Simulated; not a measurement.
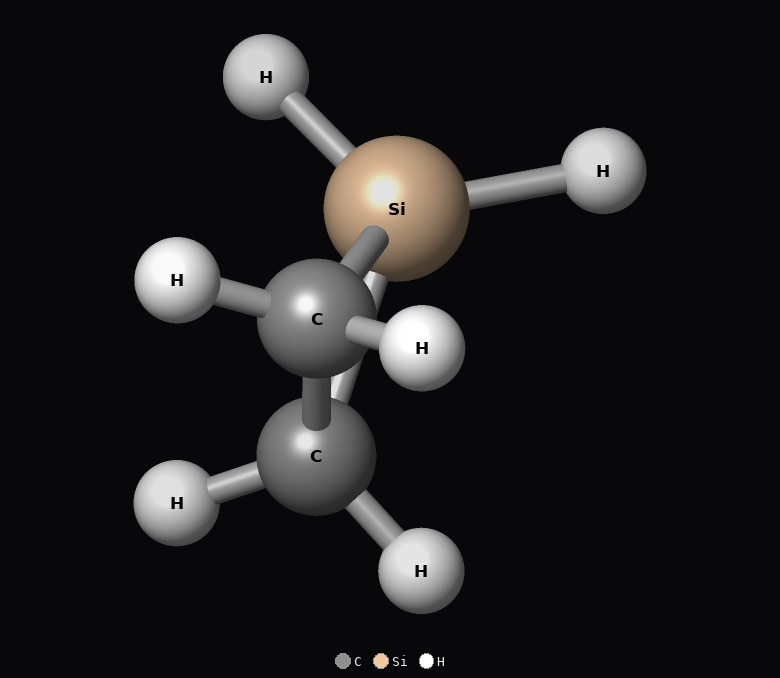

Starting geometry of the run.

Input file:

```yaml
crystal:
  periodic: [false, false, false]
  atoms:
    - {symbol: C, position_ang: [-0.245478, -0.166303, -0.915968]}
    - {symbol: C, position_ang: [0.972272, -0.007723, 0.017554]}
    - {symbol: Si, position_ang: [-0.666974, 0.151549, 0.854371]}
    - {symbol: H, position_ang: [-0.408704, -1.155840, -1.329937]}
    - {symbol: H, position_ang: [-0.398047, 0.622216, -1.645474]}
    - {symbol: H, position_ang: [1.567738, -0.898812, 0.186652]}
    - {symbol: H, position_ang: [1.579810, 0.878930, -0.130543]}
    - {symbol: H, position_ang: [-1.148896, 1.490408, 1.254478]}
    - {symbol: H, position_ang: [-1.163219, -0.960823, 1.691768]}
basis:
  gaussian: {orbitals: "6-31G*"}
hamiltonian: {xc: {name: BLYP}}
md: {timestep: 1 fs, n_steps: 50, ensemble: nvt_nose_hoover, temperature: 300, initial_velocities: maxwell_boltzmann, seed: 154}
```

Command:

```sh
dft run in.yaml --threads 2 --pin off --events-out ev --progress --plain --max-ram 4352MiB
```

What the program printed (its end):

```
mean field -10045.81467076 eV, -369.1768798527 hartree, gradient 8.9e-6 eV, S^2 0.000000; 0 other end points of the search recorded, 0 dependent functions left out
the calculation of the forces begins
reference -10045.81494720 eV, -369.1768900116 hartree; 16, 16 occupied and 45, 45 virtual orbitals, 804 factors
804 factors; their error is unknown
mean field -10045.81467076 eV, -369.1768798527 hartree, gradient 8.9e-6 eV, S^2 0.000000; 1 other end points of the search recorded, 0 dependent functions left out
the calculation of the forces begins
reference -10045.81494720 eV, -369.1768900116 hartree; 16, 16 occupied and 45, 45 virtual orbitals, 804 factors
md step    50: t =    50.00 fs  T =   131.7 K  F+E_penalty+E_count = -10045.81467076 eV  E_kin = 0.119176 eV  conserved = -10045.71289060 eV  (46 SCF iters)
Total energy: -10045.81494720 eV, -369.1768900116 hartree
Atom 0 at    -0.264937    -0.183378    -0.939604 Å, force     0.555771     2.221699    -0.268783 eV/Å
Atom 1 at     0.994092     0.000035     0.047347 Å, force     0.194782    -0.476798    -0.776246 eV/Å
Atom 2 at    -0.672695     0.148387     0.853986 Å, force    -0.444485     1.069126     0.589363 eV/Å
Atom 3 at    -0.477109    -1.109474    -1.422692 Å, force     0.035838    -1.055389    -0.285736 eV/Å
Atom 4 at    -0.374842     0.687230    -1.675675 Å, force     0.031679    -1.008770     0.929839 eV/Å
Atom 5 at     1.578480    -0.935340     0.256282 Å, force    -0.200415     0.837023    -0.253441 eV/Å
Atom 6 at     1.576385     0.927449    -0.169329 Å, force    -0.108725    -0.753930     0.226979 eV/Å
Atom 7 at    -1.087673     1.608302     1.233740 Å, force     0.070167    -1.142246    -0.090482 eV/Å
Atom 8 at    -1.055296    -1.002961     1.741963 Å, force    -0.134612     0.309284    -0.071494 eV/Å
Dipole moment:     0.021464    -0.035370    -0.048548 e Å
```

Self-consistency was reached.

Timing: the run behind this (9 atoms in its input) took 54 s on 2 threads of Intel Xeon Platinum 8175M. The host was shared with other jobs. The program was a development build.
